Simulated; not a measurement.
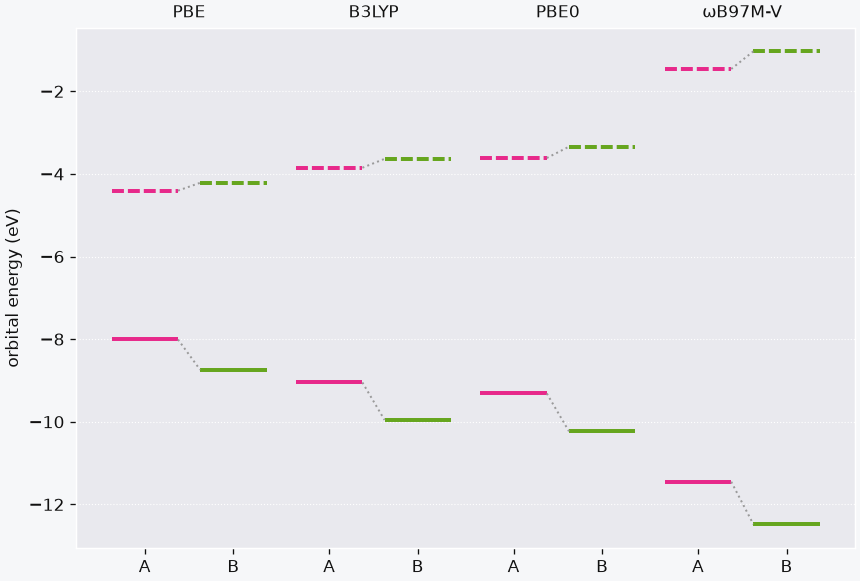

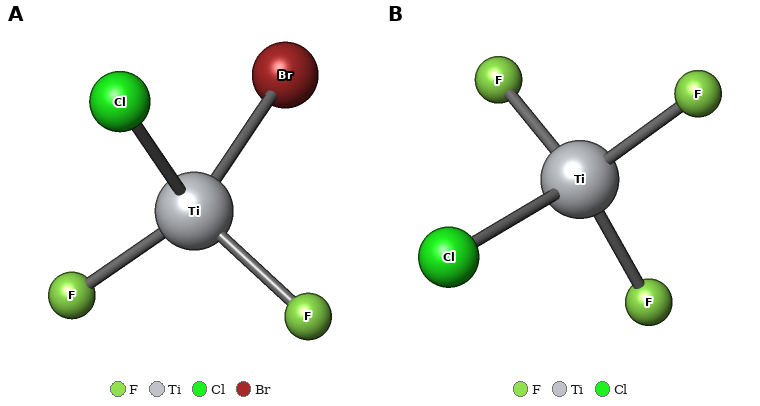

One change: A, TiBrClF₂ (SMILES [F][Ti]([F])([Cl])[Br]), becomes B, TiClF₃ (SMILES [F][Ti]([F])([F])[Cl]). Br on Ti is replaced by F. HOMO (solid) and LUMO (dashed) computed in def2-TZVPP at PBE0-D4/def2-TZVP geometries, both minima by their frequencies, gas phase.

### What does the change do to HOMO and LUMO?

PBE: the HOMO falls by 0.73 eV, the LUMO rises by 0.19 eV, and the separation goes from 3.60 to 4.53 eV. B3LYP: the HOMO falls by 0.91 eV, the LUMO rises by 0.21 eV, and the separation goes from 5.20 to 6.32 eV. PBE0: the HOMO falls by 0.92 eV, the LUMO rises by 0.27 eV, and the separation goes from 5.70 to 6.89 eV. ωB97M-V: the HOMO falls by 1.03 eV, the LUMO rises by 0.43 eV, and the separation goes from 9.99 to 11.45 eV.

### Do the functionals agree on the effect?

They agree on the direction for both levels; the HOMO shift lies between −1.03 and −0.73 eV and the LUMO shift between 0.19 and 0.43 eV, while the separations themselves differ by up to 6.9 eV between functionals.
